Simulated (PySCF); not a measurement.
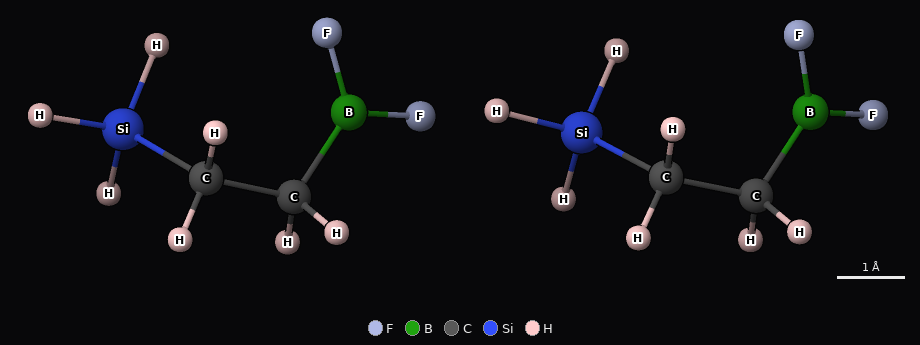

Two geometries of C2H7BF2Si, drawn at one scale. One is the start of a relaxation, the other its converged end. Style: ball-and-stick. Shown at a tilt.

All numbers below come from PySCF 2.14.0, density-fitted response routines, PBE0-D3(BJ)/def2-SVP geometry optimisation, gas phase. 

Which one is relaxed?

Answer. The right one is the relaxed one. The start comes from GFN2-xTB. Its atoms were then displaced at random by about 0.01 Å. The largest move after the best rigid fit is that of an F atom, 0.33 Å. By element the largest moves are F 0.33 Å, H 0.13 Å, Si 0.05 Å, B 0.05 Å, C 0.04 Å. Some distances before and after: H–Si 1.454 → 1.494 Å, C–H 1.067 → 1.103 Å, B–C 1.589 → 1.563 Å, C–Si 1.912 → 1.888 Å. Bond angles that change, for instance: C–Si–H 107.7° → 111.1°, H–C–H 108.7° → 106.1°, C–C–H 108.6° → 111.0°. The energy falls by 12.5 kJ/mol in 18 geometry steps.

The PBE0-D3(BJ)/def2-SVP geometry optimisation behind this (13 atoms in its input) took 1.8 min of wall time on one thread of Arm Neoverse V1, with a peak memory of 0.52 GiB. The host was shared with other jobs.
